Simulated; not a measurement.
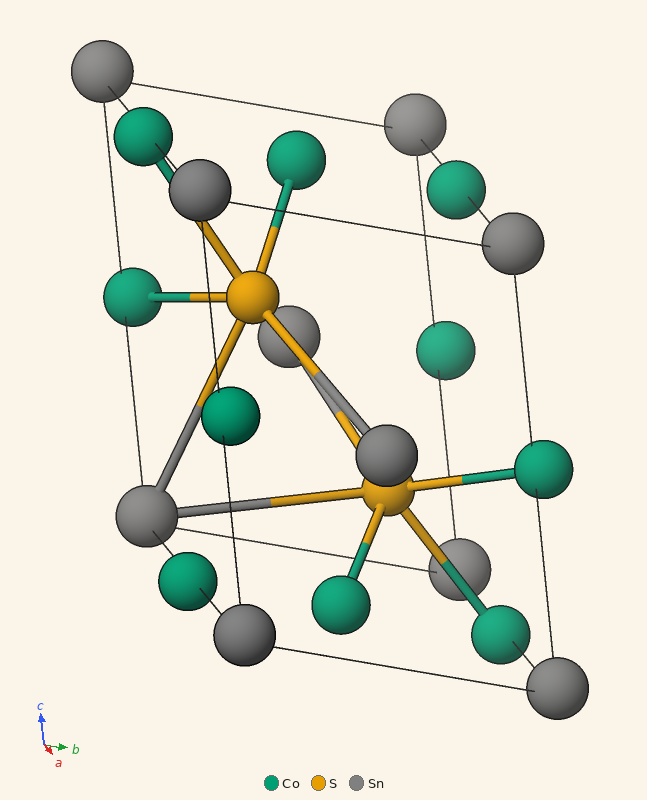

We look at a ball-and-stick model of the crystal slightly off an axis. The parallelepiped is the cell (the run's own, in a reduced setting).

```cif
data_structure
_symmetry_space_group_name_H-M 'P 1'
_symmetry_Int_Tables_number 1
_cell_length_a 5.3150
_cell_length_b 5.4663
_cell_length_c 5.5090
_cell_angle_alpha 94.072
_cell_angle_beta 116.103
_cell_angle_gamma 118.331
_cell_volume 118.32
loop_
_atom_site_label
_atom_site_type_symbol
_atom_site_fract_x
_atom_site_fract_y
_atom_site_fract_z
_atom_site_occupancy
Co1 Co 0.98427 0.03472 0.50749 1
Co2 Co 0.49101 0.46960 0.00314 1
Co3 Co 0.47394 0.98421 0.99335 1
S1 S 0.53819 0.26967 0.68350 1
S2 S 0.41632 0.68155 0.26814 1
Sn1 Sn 0.03421 0.51546 0.48954 1
Sn2 Sn 0.00892 0.00198 0.01773 1
```

Setup: DFT, PAW plane waves, r2SCAN+U; a basis cut at 500 eV, k-points about 0.36 Å⁻¹ apart, Fermi-Dirac smearing of 0.1 eV, U_eff = 6.82 eV on Co d, collinear spins.

Predict the magnetic state of this cell.

In the lowest state found: ferromagnetic (within this cell). Site moments: 3 Co +1.6 to +1.8 μB. The net spin moment of the whole cell is 4.6 μB, including what lies between the atoms and on sites without an arrow.

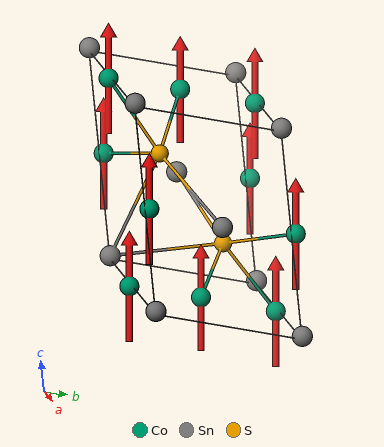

Arrows are the site magnetic moments above 0.25 μB (those induced on non-metal atoms are left out); longer means larger, and red and blue are up and down (without spin-orbit coupling the axis itself is arbitrary).

Provenance: a known structure type with the cell strained and the atoms shaken on purpose; not relaxed. It went into a calculation with the program.

At this level of theory the cell isn't at rest (compressed, at 12 GPa), so its distances can differ from those at equilibrium, the more so the softer the solid, and its magnetic state may change on relaxation.

The run behind this (7 atoms in its input) took 4 min of wall time on one thread of Intel Xeon 6975P-C (Granite Rapids). Command: `dft run input.yaml --threads 1 --pin off --max-ram 2560MiB --backend cpu --events-out ev --progress --plain --runs-dir out`. The host was shared, so the time is rough. The program was a development build.
